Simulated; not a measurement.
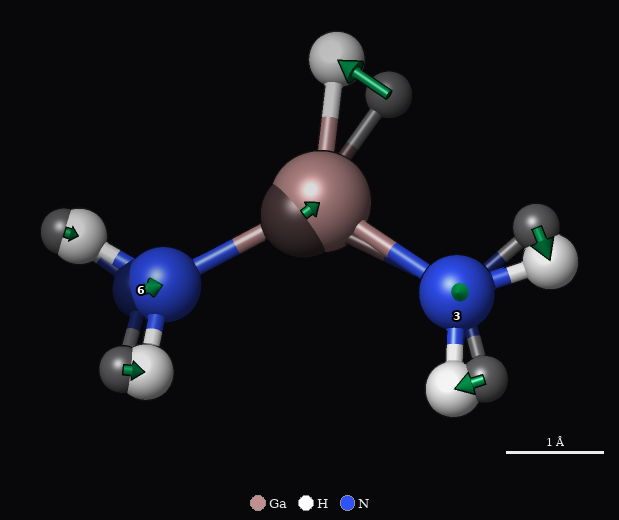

A relaxation of GaN2H5. The starting structure is drawn faded, the final one solid; green arrows show the displacements, at their true length. The two geometries are superimposed by the best rigid fit.

Style: ball-and-stick. Shown at a tilt.

The run was meant to prepare an end point of a later path (reaction) calculation, from a guessed geometry; whether the relaxed structure still is that end point isn't judged here.

Theory: RKS PBE/def2-SVP. (no spin polarisation; force threshold 0.03 eV/Å; at most 50 steps)

> Describe the change and its energy.

An H atom moves most after the best rigid fit: 0.68 Å. Largest moves by element: H 0.68 Å, N 0.23 Å, Ga 0.22 Å. Near-neighbour distances that change, for instance: Ga–N 1.878 → 1.830 Å, Ga–H 1.553 → 1.564 Å, Ga–N 1.824 → 1.831 Å. Among the angles between lasting bonds that change: H–Ga–N 84.3° → 121.5°, H–Ga–N 145.3° → 121.5°, N–Ga–N 129.1° → 117.0°. Over 7 geometry steps the energy falls by 0.584 eV. The largest force component goes from 1.6 to 0.0035 eV/Å.

Cost: the PBE/def2-SVP relaxation behind this (8 atoms in its input) took 11 s of wall time on 2 threads of Arm Neoverse V1, with a peak memory of 0.12 GiB. The command was `dft run input.yaml --threads 2 --pin off --max-ram 3072MiB --backend cpu --events-out ev --progress --plain --runs-dir out`. The host was shared with other jobs. The program was a development build.
